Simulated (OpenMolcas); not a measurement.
# C8H18S (dibutyl sulfide), step by step

Aim: a single-point energy (HF/ANO-XS-VDZ), then a single-point energy (CASSCF(4,4)/ANO-XS-VDZ), then a single-point energy (CASPT2(4,4)/ANO-XS-VDZ) of C8H18S (dibutyl sulfide). 

Program for the calculation: OpenMolcas 26.06.

### Step 1. The molecule

The species is C8H18S (27 atoms), meant as a singlet with charge 0. As SMILES, `CCCCSCCCC`. The shape is that of a GFN2-xTB optimisation. This is one conformer, not always the lowest.

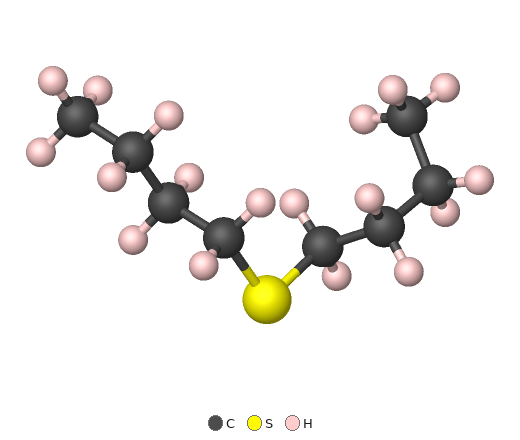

The structure, seen from a chosen angle (carbon dark grey, sulfur yellow, hydrogen pink).

### Step 2. The energy at HF/ANO-XS-VDZ (DKH2, RICD fitting) (run 1)

struct.xyz

```xyz
27

C     -1.176200    -2.739750    -1.522640
C     -2.032600    -1.694060    -2.227840
C     -1.925910    -0.305260    -1.595530
C     -0.557630     0.326700    -1.797830
S     -0.472640     2.021350    -1.123910
C     -0.217280     1.675370     0.649900
C      1.227110     1.332360     0.977260
C      1.412800     1.060760     2.468940
C      2.857940     0.710710     2.800640
H     -1.351860    -3.722900    -1.953230
H     -1.422060    -2.782570    -0.463340
H     -0.117660    -2.513510    -1.622950
H     -3.077710    -2.009230    -2.188950
H     -1.743740    -1.634490    -3.279630
H     -2.144200    -0.381500    -0.527340
H     -2.676750     0.351630    -2.040390
H     -0.337210     0.433500    -2.859710
H      0.235780    -0.250920    -1.327030
H     -0.522230     2.587740     1.161700
H     -0.894300     0.870060     0.933980
H      1.867120     2.162420     0.670560
H      1.536200     0.449700     0.411370
H      1.112740     1.945010     3.035870
H      0.760130     0.237440     2.770360
H      2.969900     0.522180     3.865680
H      3.520790     1.527660     2.524470
H      3.169470    -0.180420     2.259570
```

step1.inp

```
* C8H18S Hartree-Fock
&GATEWAY
COORD=struct.xyz
BASIS=ANO-XS-VDZ
GROUP=NoSym
RICD
&SEWARD
RELATIVISTIC=R02E00
&SCF
PRORBITALS=1 1
```

On the command line:

```
$ export MOLCAS_MEM=1860
$ pymolcas step1.inp > step1.log
```

Log:

```text
--- Start Module: gateway ---
[...]
--- Stop Module: gateway /rc=_RC_ALL_IS_WELL_ ---
--- Start Module: seward ---
[...]
      Basis functions          121
--- Stop Module: seward /rc=_RC_ALL_IS_WELL_ ---
[...]
--- Start Module: scf ---
[...]
       Convergence after  11 Iterations
[...]
::    Total SCF energy                               -711.9592114949
[...]
      Total spin, S                                     0.0000000000
[...]
      Total electronic charge=   82.000000
      Total            charge=   -0.000000
[...]
      Dipole Moment (debye):
      Origin of the operator (angstrom)=   -0.1311    0.4560   -0.2568
                   X=  1.1493E-01               Y= -1.8354E+00               Z=  9.7645E-01           Total=  2.0821E+00
      Quadrupole Moment (debye*angstrom):
[...]
--- Stop Module: scf /rc=_RC_ALL_IS_WELL_ ---
[...]
```

Wall time 6.6 s (1 thread of Arm Neoverse V1, shared host); peak memory 0.084 GiB.

### Step 3. A single-point energy at CASSCF(4,4)/ANO-XS-VDZ (DKH2, RICD fitting) (run 2)

struct.xyz is that of step 2.

step2.inp

```
* C8H18S CASSCF
&gateway
coord=struct.xyz
basis=ANO-XS-VDZ
group=NoSym
ricd
&seward
relativistic=R02E00
&rasscf
fileorb=$CurrDir/step1.ScfOrb
spin=1
nactel=4 0 0
inactive=39
ras2=4
orblisting=Nothing
orbappear=Compact
```

On the command line:

```
$ export MOLCAS_MEM=1860
$ pymolcas step2.inp > step2.log
```

Log:

```text
--- Start Module: gateway ---
[...]
--- Stop Module: gateway /rc=_RC_ALL_IS_WELL_ ---
--- Start Module: seward ---
[...]
      Basis functions          121
--- Stop Module: seward /rc=_RC_ALL_IS_WELL_ ---
[...]
--- Start Module: rasscf ---
[...]
      Number of active orbitals                  4
[...]
      Spin quantum number                      0.0
[...]
      Active orbitals                            4
[...]
      Number of CSFs                            20
[...]
      Number of root(s) required                 1
[...]
      Convergence after 20 iterations
[...]
      printout of CI-coefficients larger than  0.05 for root  1
      energy=    -711.993817
      conf/sym  1111     Coeff  Weight
             1  2200  -0.98547 0.97115
             6  2020   0.05554 0.00309
             8  2002   0.07884 0.00621
            10  udud  -0.10830 0.01173
            12  0220   0.07009 0.00491
      Natural orbitals and occupation numbers for root  1
      sym 1:   1.973650   1.968217   0.029187   0.028945
      ************************************************************************************************************************
      *                                                    Final results                                                     *
[...]
::    RASSCF root number  1 Total energy:   -711.99381748
[...]
      Total electronic charge=   82.000000
      Total            charge=   -0.000000
[...]
      Dipole Moment (debye):
      Origin of the operator (angstrom)=   -0.1311    0.4560   -0.2568
                   X=  1.0356E-01               Y= -1.7328E+00               Z=  9.1965E-01           Total=  1.9644E+00
      Quadrupole Moment (debye*angstrom):
[...]
--- Stop Module: rasscf /rc=_RC_ALL_IS_WELL_ ---
[...]
```

It took 13 s on 1 thread of Arm Neoverse V1, shared host; peak memory 0.084 GiB.

### Step 4. A single-point energy at CASPT2(4,4)/ANO-XS-VDZ (DKH2, RICD fitting, ipea shift 0.25 Eh, pt2 variant SS) (run 3)

struct.xyz is that of step 3.

step3.inp

```
&gateway
 coord = struct.xyz
 basis = ANO-XS-VDZ
 group = NoSym
 ricd

&seward
 relativistic = R02E00

&rasscf
 fileorb = $CurrDir/step2.RasOrb
 spin = 1
 nactel = 4 0 0
 inactive = 39
 ras2 = 4
 orblisting = Nothing
 orbappear = Compact

&caspt2
 imaginary = 0.2
```

On the command line:

```
$ export MOLCAS_MEM=1860
$ pymolcas step3.inp > step3.log
```

Log:

```text
--- Start Module: gateway ---
[...]
--- Stop Module: gateway /rc=_RC_ALL_IS_WELL_ ---
[...]
      Basis functions          121
[...]
--- Start Module: rasscf ---
[...]
      Number of active orbitals                  4
[...]
      Spin quantum number                      0.0
[...]
      Active orbitals                            4
[...]
      Number of CSFs                            20
[...]
      Number of root(s) required                 1
[...]
      Convergence after  4 iterations
[...]
      printout of CI-coefficients larger than  0.05 for root  1
      energy=    -711.993817
      conf/sym  1111     Coeff  Weight
             1  2200  -0.98547 0.97115
             6  2020   0.05559 0.00309
             8  2002   0.07879 0.00621
            10  udud  -0.10801 0.01167
            12  0220   0.07004 0.00491
      Natural orbitals and occupation numbers for root  1
      sym 1:   1.973649   1.968215   0.029190   0.028947
      ************************************************************************************************************************
      *                                                    Final results                                                     *
[...]
::    RASSCF root number  1 Total energy:   -711.99381749
[...]
      Total electronic charge=   82.000000
      Total            charge=   -0.000000
[...]
      Dipole Moment (debye):
      Origin of the operator (angstrom)=   -0.1311    0.4560   -0.2568
                   X=  1.0368E-01               Y= -1.7328E+00               Z=  9.1978E-01           Total=  1.9645E+00
      Quadrupole Moment (debye*angstrom):
[...]
--- Stop Module: rasscf /rc=_RC_ALL_IS_WELL_ ---
[...]
      E2 (Variational):          -0.7547004191
      Total energy:            -712.7485179047
[...]
      Reference weight:           0.77397
[...]
::    CASPT2 Root  1     Total energy:   -712.74851790
[...]
```

It took 11 s on 1 thread of Arm Neoverse V1, shared host; peak memory 0.084 GiB.

### Step 5. Outcome

```
                                                     quantity          value
                           run 1, HF/ANO-XS-VDZ: total energy  -711.95921 Eh
                          run 1, HF/ANO-XS-VDZ: dipole moment         2.08 D
                            run 1, HF/ANO-XS-VDZ: HOMO energy       -8.97 eV
                            run 1, HF/ANO-XS-VDZ: LUMO energy        5.20 eV
                          run 1, HF/ANO-XS-VDZ: HOMO–LUMO gap       14.16 eV
                  run 2, CASSCF(4,4)/ANO-XS-VDZ: total energy  -711.99382 Eh
run 2, CASSCF(4,4)/ANO-XS-VDZ: dipole moment (CASSCF density)         1.96 D
                  run 3, CASPT2(4,4)/ANO-XS-VDZ: total energy  -712.74852 Eh
run 3, CASPT2(4,4)/ANO-XS-VDZ: dipole moment (CASSCF density)         1.96 D
```

Mulliken charges (run 2, CASSCF(4,4)/ANO-XS-VDZ) run from -0.59 on C4 to +0.22 on H18. Mulliken charges (run 3, CASPT2(4,4)/ANO-XS-VDZ) of the CASSCF density run from -0.59 on C4 to +0.22 on H18; they depend strongly on the basis.
